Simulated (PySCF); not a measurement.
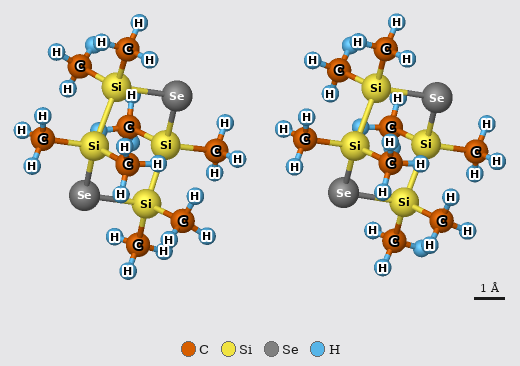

Two geometries of C8H24Se2Si4, drawn at one scale. One is the start of a relaxation, the other its converged end. A ball-and-stick model, seen from a free direction.

All numbers below come from PySCF 2.14.0, density-fitted response routines, PBE0-D3(BJ)/def2-SVP geometry optimisation, gas phase. 

Which of the two is the end point?

Answer. The right one is the relaxed one. The start comes from GFN2-xTB. Its atoms were then displaced at random by about 0.01 Å. An H atom moves most after the best rigid fit: 0.32 Å. Largest moves by element: H 0.32 Å, C 0.18 Å, Se 0.13 Å, Si 0.09 Å. Among the contacts that change: Se–Si 2.374 → 2.304 Å, C–Si 1.943 → 1.886 Å, C–H 1.044 → 1.101 Å, C–H 1.065 → 1.100 Å. Bond angles that change, for instance: C–Si–Se 108.5° → 112.7°, Se–Si–C 109.4° → 112.7°, Se–Si–Si 112.6° → 109.4°. Over 10 geometry steps the energy falls by 11.2 kcal/mol. The run took 16 min on 2 threads of Intel(R) Xeon(R) Platinum 8488C, with other jobs on the host.
